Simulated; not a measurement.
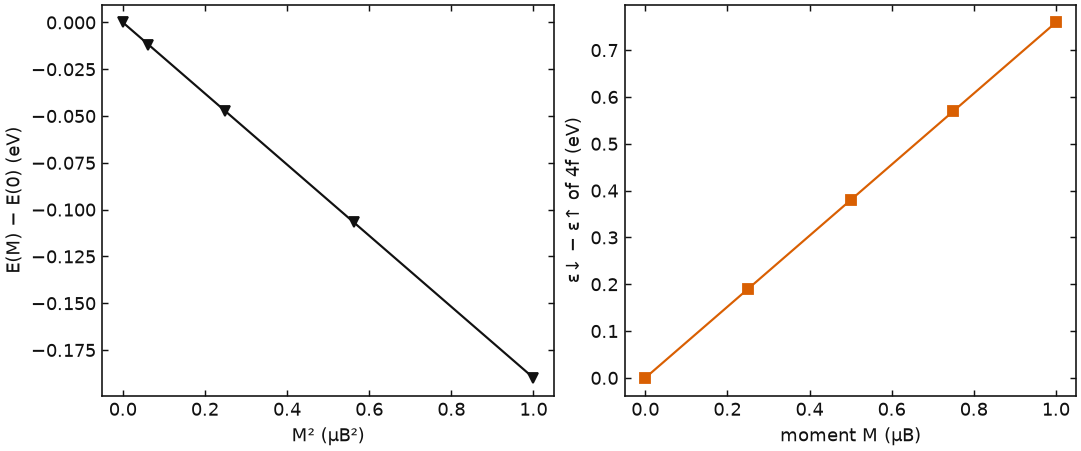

For Tm in [Xe] 4f13 6s2, the spin moment of the 4f shell is fixed at a series of values. All numbers are computed, not measured: scalar-relativistic Kohn-Sham, BLYP, spin-polarised, spherical densities, finite nucleus (the in-house radial solver). The plot shows the energy and the exchange splitting.

Describe both curves.

The energy falls with the moment, to −0.190 eV at M = 1 μB, the largest moment run; with one electron or hole in the shell the exact energy would hardly depend on M, so most of the fall is the functional's fractional-spin error. A fit E = −I M²/4 gives an exchange integral I of about 0.76 eV, and the exchange splitting grows nearly in proportion to M, to 0.759 eV (0.76 eV per μB).

Timing: 5 timed runs behind this took 0.85 to 0.86 s of wall time each (median 0.86 s), on one thread (processor not recorded).
